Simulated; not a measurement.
# Ionisation potential and electron affinity of WSe2 (2H monolayer)

Aim: where the band edges of WSe2 (2H monolayer) lie below the vacuum, level by level.

Main program and level: unnamed code; density functionals and G0W0, plane waves, PAW, Coulomb interaction cut off across the vacuum.

**1. Set-up**

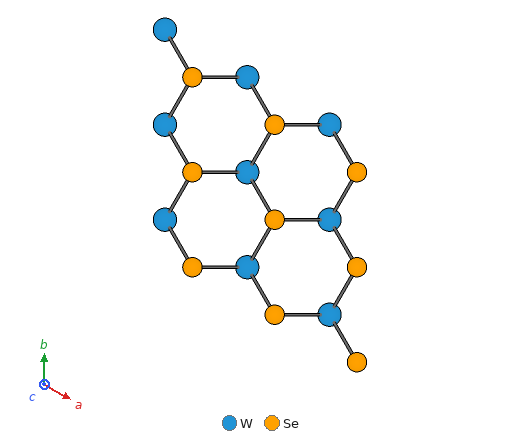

The starting structure, seen from above (tungsten blue, selenium orange). 3×3×1 cells are drawn.

The cell holds 3 atoms: 1 W and 2 Se. Its edges and angles: a = 3.285 Å, b = 3.285 Å, c = 29.900 Å, α = 90.0°, β = 90.0°, γ = 120.0°. Vacuum lies along c.

The structure was relaxed with PBE-D3(BJ). In the band run's own cell and settings the largest force is 0.12 eV/Å. The runs that relaxed it are not among those shown. Spin-orbit coupling is left out unless a step names it. The default PAW set here is soft_2. Its files were made with PBE. The Coulomb interaction is cut off across the vacuum.

**2. PBE, 6×6×1 mesh**

The cheap functional maps the bands first; the places of the edges decide which points the dearer methods must see.

This step: DFT, PBE, plane waves, PAW.

The input, input.yaml:

```yaml
crystal:
  lattice:
    - [3.2849898765, 0.0, 0.0]
    - [-1.6424949383, 2.8448846842, 0.0]
    - [0.0, 0.0, 29.9]
  atoms:
    - { symbol: W, position: [0.3333333333, 0.6666666667, 0.5] }
    - { symbol: Se, position: [0.6666666667, 0.3333333333, 0.5563492706] }
    - { symbol: Se, position: [0.6666666667, 0.3333333333, 0.4436507294] }
  periodic: [true, true, false]
kpoints:
  mp_grid: { grid: [6, 6, 1] }
  band_path:
    path:
      - [0, 0, 0]
      - [0.5, 0, 0]
      - [0.3333333333333, 0.3333333333333, 0]
      - [0, 0, 0]
    npoints: 10
hamiltonian:
  xc: pbe
scf:
  occupations: { method: fermi_dirac, width: 0.02 }
  n_extra_bands: 5
output:
  eigenvalues: true
  forces: true
  stress: true
  write_density: true
  write_potential: true
  elf: true
  volumetric_format: npy
```

Run with:

```console
$ dft run input.yaml --threads 3 --pin off --max-ram 92160MiB --backend cuda --events-out ev --progress --plain --runs-dir out --devices 1 --max-vram 13GiB  # rebuilt from the run's record
```

Numbers of over 12 decimals in the logs are rounded to 6 here.

What it wrote:

```text
scf.n_extra_bands = 5 over 23 filled bands (N_el = 46.0): the run solves 28 bands
GPUs: using 1 of 1 available (devices: 1).
Engine: dft, x86_64-unknown-linux-gnu
Pseudopotentials: kind: paw
Pseudopotential: W, paw, valence charge 14, recommended cutoff 420 eV (normal), W.paw
Pseudopotential: Se, paw, valence charge 16, recommended cutoff 420 eV (normal), Se.paw
Functional definition: PBE
  parameter kappa = 0.804
  parameter beta = 0.066725
  exchange = pbe_x(kappa = kappa, mu = beta*pi^2/3)
  correlation = pbe_c(beta = beta)
device memory: the entry about to start is reckoned to put 4.0 GiB on a device that reports 51.0 GiB free (of which the cap on the GPU budget leaves the run 13.0 GiB)
GPU FFT provider: cuFFT
GPU libraries: cuBLAS 13.8.2, cuFFT 12.4.0, cuSOLVER 12.3.4
Crystal: 3 atoms, lattice volume = 279.428 Å³
Basis set: ecut = 420 eV, 5547 PW (Γ), exchange–correlation on 48×48×400 points (8 copies of the dense FFT grid, shifted against one another)
Bands: 28, of which v1, the nominal top of the filled ones, is band 23 counted from 1 (22 counted from 0)
Symmetry: 12 space group operations
Space group: P-6m2 (ITA 187), of the structure as read, at distance tolerance 6.5e-5 Å
k-points: 7 of 36 (time reversal used)
Non-local potential: W, projectors of the file, l = 0: 3, l = 1: 2, l = 2: 2, l = 3: 1
Non-local potential: Se, projectors of the file, l = 0: 2, l = 1: 2, l = 2: 3, l = 3: 1
PAW form: soft (Blöchl's): semilocal exchange-correlation on the pseudo side does not see the compensation charge
PAW one-centre angular grid: W, 590 points (default); XC on 64 Gauss nodes
PAW one-centre angular grid: Se, 590 points (default); XC on 64 Gauss nodes
Initial density: superposition of atomic densities (neutral atoms: chi_scale 0, normalization atom), corrected by the library's trained network
Initial wavefunctions: pseudopotential atomic-orbital guess
GPU buffer pool allocated for 115200 grid points (all kernels)
GPU transforms: local potential and band sums: pruned to the plane-wave sphere, on 24×24×200
Functional: x = pbe(κ = 0.804, μ = 0.219515), c = pbe(β = 0.066725)
SCF iter   1: F=—  HF=-21324.640001 eV  |F-HF|=—  |Δ(HF+E_count)|=         —  Δρ=2.20e-3  dr2=5.12e-3  ethr=1.77e-3  ⟨swp⟩=14.6  Hψ=1339  notcnv=0
preconditioner: auto → Resta (q_TF=auto, 2.020 Å⁻¹)  ε∞=2.1  [insulator: Δε(μ)=1.665 eV  Ē_g=8.800 eV  σ=0.020 eV  W_gap=1.00  n_scr=18 (ndim 8)  ℏωp=9.4 eV  f_vac=0.762  D(μ)=0.00/eV (n_scr^D=0)  ε∞_Penn≈2.1  vacuum switching on, ρ_ref=5.6e-3 e/Å³]
SCF iter   2: F=—  HF=-21324.643708 eV  |F-HF|=—  |Δ(HF+E_count)|=   3.71e-3  Δρ=1.26e-3  dr2=2.56e-3  ethr=1.11e-5  ⟨swp⟩=4.0  Hψ=592  notcnv=0  defer=7
SCF iter   3: F=—  HF=-21324.645803 eV  |F-HF|=—  |Δ(HF+E_count)|=   2.10e-3  Δρ=7.36e-4  dr2=2.83e-3  ethr=5.56e-6  ⟨swp⟩=3.0  Hψ=320  notcnv=0  defer=7
SCF iter   4: F=—  HF=-21324.646016 eV  |F-HF|=—  |Δ(HF+E_count)|=   2.13e-4  Δρ=1.01e-4  dr2=2.07e-5  ethr=5.56e-6  ⟨swp⟩=3.0  Hψ=313  notcnv=0  defer=7
SCF iter   5: F=—  HF=-21324.646081 eV  |F-HF|=—  |Δ(HF+E_count)|=   6.49e-5  Δρ=3.83e-5  dr2=2.23e-6  ethr=4.50e-8  ⟨swp⟩=4.1  Hψ=454  notcnv=0  defer=7
SCF iter   6: F=—  HF=-21324.646083 eV  |F-HF|=—  |Δ(HF+E_count)|=   2.23e-6  Δρ=8.72e-6  dr2=2.39e-7  ethr=4.84e-9  ⟨swp⟩=3.1  Hψ=372  notcnv=0  defer=7
SCF iter   7: F=-21324.646084 eV  HF=-21324.646083 eV  |F-HF|=1.15e-7  |Δ(HF+E_count)|=   4.06e-8  Δρ=1.89e-6  dr2=1.18e-8  ethr=2.17e-10  ⟨swp⟩=25.7  Hψ=2097  notcnv=0
SCF 1 converged in 7 iterations: F = -21324.646084 eV  dr2 = 1.18e-8
[...]
device memory: the entry about to start is reckoned to put 2.4 GiB on a device that reports 51.7 GiB free (of which the cap on the GPU budget leaves the run 13.0 GiB)
NSCF: frozen V_eff on 31 k-points, pencils in batches of 32, up to order 124
WARN: The input density's exchange-correlation potential varies sharply where the density is thin. Do not read a vacuum level from v_tot or v_xc, or from such a field of the output density. On a cell that repeats whose density bears no net charge and no dipole along the vacuum's axis use v_es (v_loc + v_h of the components); under efield.dipole_correction with no amplitude use v_es + v_field, which holds any external [...]
SCF converged after 7 iterations
Free energy (F): -21324.646084 eV
Harris-Foulkes:  -21324.646083 eV  (|F-HF|=1.15e-7)
Internal energy: -21324.646084 eV  (E = F + TS)
E sigma→0 (E₀):  -21324.646084 eV
Fermi energy:    -4.240417 eV
--- Per-component energies (eV) ---
  E_band       = -1655.342795
  E_kinetic    = 689.006562
  E_local      = -123369.815235  (includes V_loc(G=0)·N_el)
  E_nonlocal   = -1189.944079
  E_hartree    = 61169.844149
  E_xc         = -476.194098
  E_vxc        = -436.296128  (∫ρ·V_xc dr)
  E_paw        = -12385.552604  (= ΣΔE_a)
  E_vpaw       = 312.043740  (= ΣTr[D̂ρ^β])
  E_aug_tail   = -0.001255  (compensation charges beyond the density's cutoff)
  E_ewald      = 54238.010476
  E_smearing   = -0.000000  (= −TS)
  E_closure    = 0.000000  (closes the sum)
  Σ components = -21324.646084   (vs F -21324.646084, Δ=0.00e0)
--- Forces (eV/Å), atoms counted from 1 ---
  atom   1  W      0.00000000    -0.00000000     0.00000000
  atom   2  Se    -0.00000000     0.00000000     0.11559628
  atom   3  Se    -0.00000000     0.00000000    -0.11559628
  max |Σ_I F_I| component: 2.78e-17 eV/Å
--- 2D stress c σ (N/m, compression-positive) ---
        1.826089      -0.000000       0.000000
       -0.000000       1.826089       0.000000
        0.000000       0.000000       0.000000
  P = ½ c Tr σ = 1.8261 N/m
--- Band table (eV; the first three rows and the last of 7) ---
  k-point 0: bands = [... 19 lower, -7.3198, -6.2213, -6.2213, -5.4838, -2.0622, -2.0622, -1.9105, -1.9105, ... 1 higher]
  k-point 1: bands = [... 19 lower, -6.9656, -6.8191, -6.3926, -5.6639, -2.9765, -2.5018, -2.3523, -1.4806, ... 1 higher]
  k-point 2: bands = [... 19 lower, -7.6751, -7.0680, -6.3146, -6.2185, -2.9280, -2.7280, -1.8169, -0.8188, ... 1 higher]
  k-point 6: bands = [... 19 lower, -8.7992, -8.3888, -7.4604, -5.0542, -3.3807, -2.2803, -1.5277, -0.0532, ... 1 higher]
```

The job ended after 8.4 s (1 × NVIDIA H100 80GB HBM3 (shared by 6 runs) with 3 threads of AMD EPYC 7R13 (Zen 3), shared host; peak memory 1 GiB).

This step gave:

```yaml
filled_bands: 23
gap: 1.652 eV
valence_top_at: K
conduction_bottom_at: k = (0.167, 0.167, 0.000)
least_direct_gap: 1.673 eV
cell_height: 29.9 Å
thickness_between_outer_atoms: 3.370 Å
ionisation_potential_top_face: 5.054 eV
electron_affinity_top_face: 3.402 eV
```

The gap is indirect, with the least direct gap 0.02 eV higher.

The planar mean of the electrostatic potential energy by height above the sheet's middle:

```csv
height above the sheet's middle (Å),planar mean of the electrostatic potential energy (eV)
-6,-2.4e-4
-4,-0.0557
-2,-9.27
0,-21.3
2,-9.27
4,-0.0557
6,-2.4e-4
```

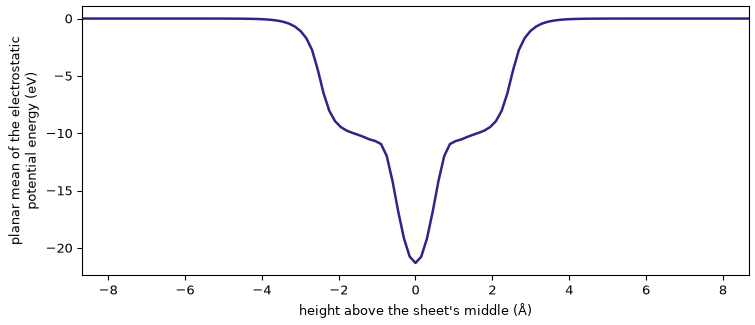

Planar mean of the electrostatic potential energy, plotted against height above the sheet's middle.

**3. HSE06, 6×6×1 mesh**

HSE06 mixes in a quarter of exact exchange at short range. Exchange couples all pairs of k points, which makes a full band path dear, so levels are read on the mesh and at chosen points.

This step: DFT, HSE06, plane waves, PAW.

The input, input.yaml:

```yaml
crystal:
  lattice:
    - [3.2849898765, 0.0, 0.0]
    - [-1.6424949383, 2.8448846842, 0.0]
    - [0.0, 0.0, 29.9]
  atoms:
    - { symbol: W, position: [0.3333333333, 0.6666666667, 0.5] }
    - { symbol: Se, position: [0.6666666667, 0.3333333333, 0.5563492706] }
    - { symbol: Se, position: [0.6666666667, 0.3333333333, 0.4436507294] }
  periodic: [true, true, false]
kpoints:
  mp_grid: { grid: [6, 6, 1] }
  band_path:
    path:
      - [0.0, 0.0, 0.0]
      - [0.5, 0.0, 0.0]
      - [0.3333333333, 0.3333333333, 0.0]
      - [0.1666666667, 0.1666666667, 0.0]
    npoints: 1
hamiltonian:
  xc: hse06
scf:
  occupations: { method: fixed }
  n_extra_bands: 5
output:
  eigenvalues: true
```

What it wrote:

```text
[...]
GPUs: using 1 of 1 available (devices: 1).
[...]
davidson cushion auto → on  (no smearing: the cushion is to keep the highest requested band from converging to the state above it; pin scf.eigensolver.cushion to override)
[...]
GPU FFT provider: cuFFT
GPU libraries: cuBLAS 13.8.2, cuFFT 12.4.0, cuSOLVER 12.3.4
Crystal: 3 atoms, lattice volume = 279.428 Å³
Basis set: ecut = 420 eV, 5547 PW (Γ)
Bands: 28, of which v1, the nominal top of the filled ones, is band 23 counted from 1 (22 counted from 0)
Symmetry: 12 space group operations
[...]
k-points: 7 of 36 (time reversal used)
[...]
GPU buffer pool allocated for 115200 grid points (all kernels)
[...]
SCF iter   1: F=—  HF=-21324.642573 eV  |F-HF|=—  |Δ(HF+E_count)|=         —  Δρ=2.98e-3  dr2=2.38e-2  ethr=1.77e-3  ⟨swp⟩=11.7  Hψ=892  notcnv=0
[...]
NSCF: frozen V_eff on 4 k-points
hybrid SCF converged: 2 outer / 10 inner (+4 warm-up), last move |dexx| = 5.50e-7 eV, tail = 1.94e-7 eV
Stability not checked: this state was not tested for a lower state beside it, because the functional holds exact exchange (a hybrid, or Hartree-Fock), whose exchange loop this test does not read (fock_operator; see scf.lower_state_search)
Free energy (F): -21328.610762 eV
Frozen-core exchange: fock
[...]
Internal energy: -21328.610762 eV  (E = F + TS)
E sigma→0 (E₀):  -21328.610762 eV
Fermi energy:    -5.439927 eV
[...]
--- Band table (eV; the first three rows and the last of 7) ---
  k-point 0: bands = [... 19 lower, -8.0411, -6.7713, -6.7713, -5.9246, -1.7852, -1.7852, -1.6377, -1.6377, ... 1 higher]
  k-point 1: bands = [... 19 lower, -7.6681, -7.4444, -7.0254, -6.1486, -2.7792, -2.2269, -2.1310, -1.1313, ... 1 higher]
  k-point 2: bands = [... 19 lower, -8.4187, -7.7798, -6.8878, -6.8385, -2.7341, -2.5221, -1.4848, -0.3884, ... 1 higher]
  k-point 6: bands = [... 19 lower, -9.7022, -9.2370, -8.2255, -5.4399, -3.2873, -1.9952, -1.1742, 0.4984, ... 1 higher]
  the weakly bound empty levels are not read free of the cell's end (exact_exchange)
```

It took 21 s on 1 × NVIDIA H100 80GB HBM3 (shared by 6 runs) with 3 threads; peak memory 1.4 GiB; 27 s of CPU time.

This step gave:

- gap: 2.153 eV
- valence top at: K
- conduction bottom at: K
- least direct gap: 2.153 eV
- cell height: 29.9 Å
- thickness between outer atoms: 3.370 Å
- ionisation potential (top face): 5.440 eV
- electron affinity (top face): 3.287 eV
- exact-exchange fraction: 0.25

The gap stands +0.50 eV against PBE, and the conduction bottom moves to (0.333, 0.333, 0.000).

**4. G0W0@PBE, 247 bands, 9×9×1 mesh**

Now the one-shot GW correction: screening in the RPA, then the self-energy of the levels asked for.

This step: G0W0 on PBE, plane waves, PAW.

The input, input.yaml:

```yaml
crystal:
  lattice:
    - [3.2849898765, 0.0, 0.0]
    - [-1.6424949383, 2.8448846842, 0.0]
    - [0.0, 0.0, 29.9]
  atoms:
    - { symbol: W, position: [0.3333333333, 0.6666666667, 0.5] }
    - { symbol: Se, position: [0.6666666667, 0.3333333333, 0.5563492706] }
    - { symbol: Se, position: [0.6666666667, 0.3333333333, 0.4436507294] }
  periodic: [true, true, false]
kpoints:
  mp_grid: { grid: [9, 9, 1] }
hamiltonian:
  xc: pbe
scf:
  occupations: { method: fixed }
gw:
  n_empty_bands: 224
  ecut_chi: 50
  qp_bands: [v2, c2]
  qp_kpoints: band_edges
  screening: { model: contour_deformation }
```

What it wrote:

```text
GPUs: using 1 of 1 available (devices: 1).
[...]
GPU FFT provider: cuFFT
GPU libraries: cuBLAS 13.8.2, cuFFT 12.4.0, cuSOLVER 12.3.4
Crystal: 3 atoms, lattice volume = 279.428 Å³
Basis set: ecut = 420 eV, 5547 PW (Γ)
Bands: 28, of which v1, the nominal top of the filled ones, is band 23 counted from 1 (22 counted from 0)
Symmetry: 12 space group operations
[...]
k-points: 12 of 81 (time reversal used)
[...]
1    25     -2.4154   -13.6855    -3.5706   -18.0416  0.7459    -1.6112    -1.6300  root
[...]
11    22     -7.4622   -19.4221     2.6117   -16.5747  0.7114    -7.7000    -7.6978  root
    11    23     -5.0573   -18.3851     0.5647   -17.8093  0.7386    -5.0684    -5.0684  root
    11    24     -3.3827   -15.6737    -3.3015   -19.7313  0.7360    -2.6117    -2.6267  root
    11    25     -2.2822   -12.5600    -3.7930   -17.0575  0.7423    -1.5621    -1.5777  root
[key lines of the parts left out:]
SCF converged after 6 iterations
Free energy (F): -21324.648504 eV
Fermi energy:    -5.057311 eV
```

The job ended after 28 s (1 × NVIDIA H100 80GB HBM3 (shared by 6 runs) with 3 threads; peak memory 1.5 GiB; 36 s of CPU time).

This step gave:

- bands summed: 247
- plane waves in the screening matrix: 197
- G0W0 gap on the mesh: 2.383 eV
- k of the valence top: 0.3333, 0.3333, 0
- k of the conduction bottom: 0.1111, 0.2222, 0
- starting gap on the mesh: 1.675 eV
- least direct G0W0 gap on the computed points: 2.442 eV

The gap on the mesh goes from 1.67 eV to 2.38 eV, a correction of +0.71 eV, though a band edge has moved to another state. The start differs from the 1.65 eV found before because this mesh misses an edge.

**5. G0W0@PBE, 564 bands, 9×9×1 mesh**

Another rung: the empty bands reach about as high as the screening cutoff, so the two stay in balance.

input.yaml: that of step 4 with these lines changed.

```diff
@@ -16,5 +16,6 @@
   occupations: { method: fixed }
+  convergence: { dr2_threshold: 1.0e-10 }
 gw:
-  n_empty_bands: 224
-  ecut_chi: 50
+  n_empty_bands: 541
+  ecut_chi: 90.0
   qp_bands: [v2, c2]
```

What it wrote:

```text
GPUs: using 1 of 1 available (devices: 1).
[...]
GPU FFT provider: cuFFT
GPU libraries: cuBLAS 13.8.2, cuFFT 12.4.0, cuSOLVER 12.3.4
Crystal: 3 atoms, lattice volume = 279.428 Å³
Basis set: ecut = 420 eV, 5547 PW (Γ)
Bands: 28, of which v1, the nominal top of the filled ones, is band 23 counted from 1 (22 counted from 0)
Symmetry: 12 space group operations
[...]
k-points: 12 of 81 (time reversal used)
[...]
1    25     -2.4149   -13.6856    -3.8468   -18.0416  0.7415    -1.8985    -1.9057  root
[...]
11    22     -7.4616   -19.4221     2.3215   -16.5748  0.7089    -7.9993    -7.9874  root
    11    23     -5.0567   -18.3850     0.2871   -17.8093  0.7339    -5.3470    -5.3454  root
    11    24     -3.3821   -15.6738    -3.5913   -19.7313  0.7296    -2.9108    -2.9159  root
    11    25     -2.2818   -12.5600    -4.0194   -17.0574  0.7386    -1.7971    -1.8038  root
[key lines of the parts left out:]
SCF converged after 9 iterations
Free energy (F): -21324.648504 eV
Fermi energy:    -5.056722 eV
```

It took 1.9 min on 1 × NVIDIA H100 80GB HBM3 (shared by 6 runs) with 3 threads; peak memory 2.5 GiB; 3.1 min of CPU time.

This step gave:

| Item | Value |
| --- | --- |
| bands summed | 564 |
| plane waves in the screening matrix | 581 |
| G0W0 gap on the mesh | 2.411 eV |
| k of the valence top | 0.3333, 0.3333, 0 |
| k of the conduction bottom | 0.1111, 0.2222, 0 |
| starting gap on the mesh | 1.675 eV |
| least direct G0W0 gap on the computed points | 2.429 eV |

Against the run with 9×9×1 mesh, 224 empty bands, screening to 50 eV, the gap moves by +0.03 eV.

**6. Edges on one scale**

Energies in eV below the vacuum level of the top face. Times are wall times on 1 × NVIDIA H100 80GB HBM3 (shared by 6 runs) with 3 threads of AMD EPYC 7R13 (Zen 3), shared host, good to a factor of about two.

```csv
level,mesh,ionisation potential,electron affinity,difference,time
PBE,6×6×1,5.05,3.40,1.65,8.4 s
HSE06,6×6×1,5.44,3.29,2.15,21 s
"G0W0@PBE, 247 bands",9×9×1,5.07,2.69,2.38,28 s
"G0W0@PBE, 564 bands",9×9×1,5.35,2.93,2.41,1.9 min
```

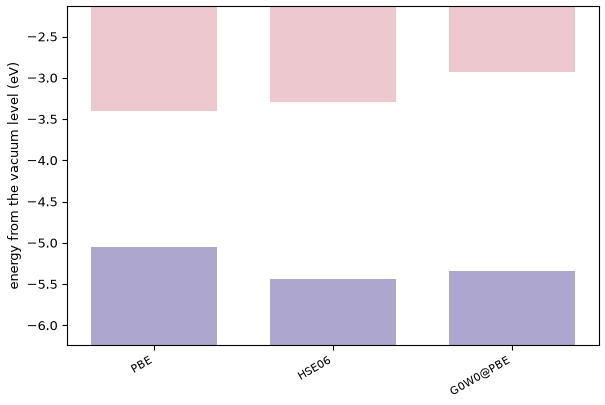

Valence (lower) and conduction (upper) bands against the vacuum level.

**7. Results**

| Property | Result |
| --- | --- |
| PBE | IP 5.05 eV, EA 3.40 eV |
| HSE06 | IP 5.44 eV, EA 3.29 eV |
| G0W0@PBE, 564 bands (short of the band limit) | IP 5.35 eV, EA 2.93 eV |
| estimated G0W0 limit | IP 5.56 eV, EA 3.13 eV |
| known limits | not at the basis limit; coarse mesh for a sheet; no spin-orbit coupling |

From 247 to 564 bands the ionisation potential grows by +0.28 eV while the gap changes by +0.03 eV. A line in one over the bands estimates limits of 5.56 eV and 3.13 eV. Absolute G0W0 levels, the valence edge above all, usually converge more slowly with bands than the gap, and all values hold for this one mesh. The mesh in the plane is coarse for a sheet; gap and any exciton binding can still move on denser ones. The many-body steps are scalar-relativistic: spin-orbit coupling is not in them.

[Paths, hosts, dates, memory and timing lines, banners, echoed tables and standing remarks are left out of the program output.]

[Logs are printed without paths, hosts, clocks, repeated set-up lines and the standing remarks that a program may print on its own settings, such as how far it seeks lower states.]

[Runs of the session that timed out or met a known fault of the program may be left out.]

[Cells called generated may have been cut or substituted from an entry of the Crystallography Open Database or the Materials Project.]

[Hosts, paths, dates, database ids (printed as entryN), source tags and the programs' standing remarks are cut or masked in the printed files.]
